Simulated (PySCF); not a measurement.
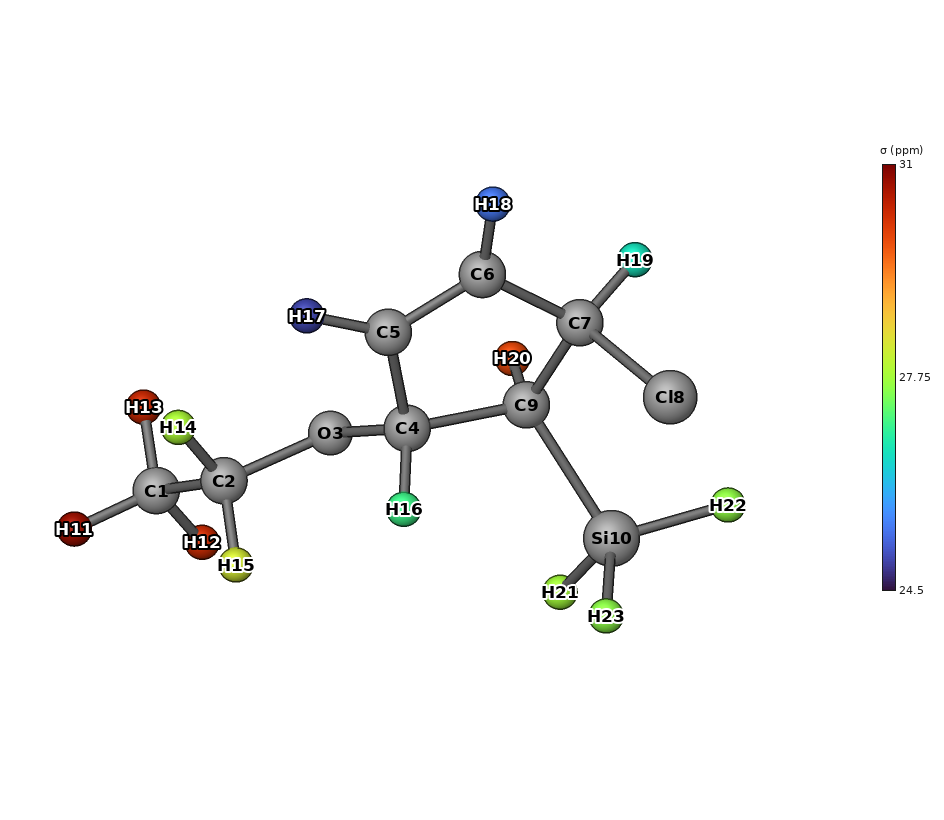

Atoms are coloured by their isotropic NMR shieldings (H only, the others grey). The computed structure is the end point of a GFN2-xTB optimisation. No frequency run is at hand to confirm it as a minimum. Level of theory: GIAO PBE0/pcSseg-1 NMR shielding, non-relativistic, gas phase (PySCF 2.14.0).

**Which H atom is the most shielded (lowest chemical shift)?**

H11 (30.69 ppm).

**Which H atom is the least shielded (highest chemical shift)?**

H17 (24.98 ppm).

**How wide is the range of H shifts?**

5.71 ppm.

Give the isotropic NMR shieldings of the H atoms atom by atom.

```json
{"atom": "H11", "σ (ppm)": "30.69"}
{"atom": "H12", "σ (ppm)": "30.22"}
{"atom": "H13", "σ (ppm)": "30.28"}
{"atom": "H14", "σ (ppm)": "27.84"}
{"atom": "H15", "σ (ppm)": "28.22"}
{"atom": "H16", "σ (ppm)": "27.05"}
{"atom": "H17", "σ (ppm)": "24.98"}
{"atom": "H18", "σ (ppm)": "25.45"}
{"atom": "H19", "σ (ppm)": "26.63"}
{"atom": "H20", "σ (ppm)": "29.86"}
{"atom": "H21", "σ (ppm)": "27.76"}
{"atom": "H22", "σ (ppm)": "27.61"}
{"atom": "H23", "σ (ppm)": "27.58"}
```

The geometry is semi-empirical. Around Si such bond lengths and angles can be off by a tenth of an ångström or more and by several degrees, and values that hang on the shape move with them.

Timing: the PBE0/pcSseg-1 NMR shielding run behind this (23 atoms in its input) took 1.8 min of wall time on one thread of Arm Neoverse V2, with a peak memory of 1.1 GiB. The host was shared with other jobs.
